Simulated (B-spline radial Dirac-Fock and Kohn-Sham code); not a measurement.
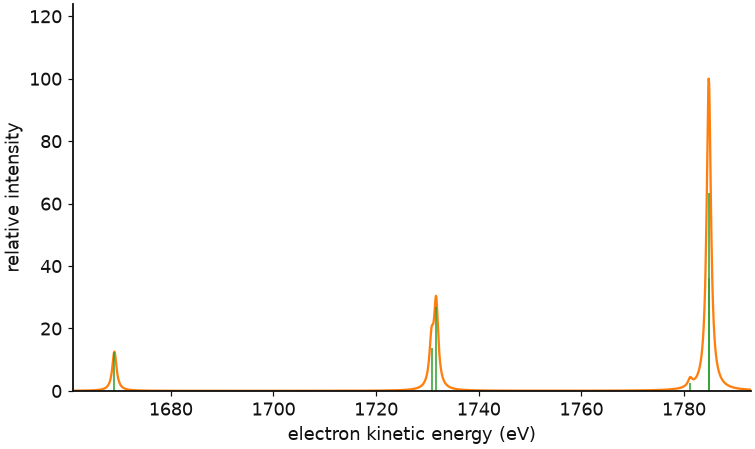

Auger groups that fill a K (1s) hole, broadened by 1.0 eV full width. Kinetic energies count from the vacuum level; very weak lines are left out. Species: P⁵⁺, configuration [Ne], inside a Watson sphere of charge −5 and radius 2.4 Å that stands in for a crystal. Computed with a radial B-spline solver: independent-particle Coulomb rates on relativistic LDA orbitals, configuration-average energies from Dirac–Fock.

Which group is strongest?

K-L2L3 at 1.785 keV, 41 % of the non-radiative width.

How wide is the K level from this decay?

The non-radiative width is 0.437 eV.
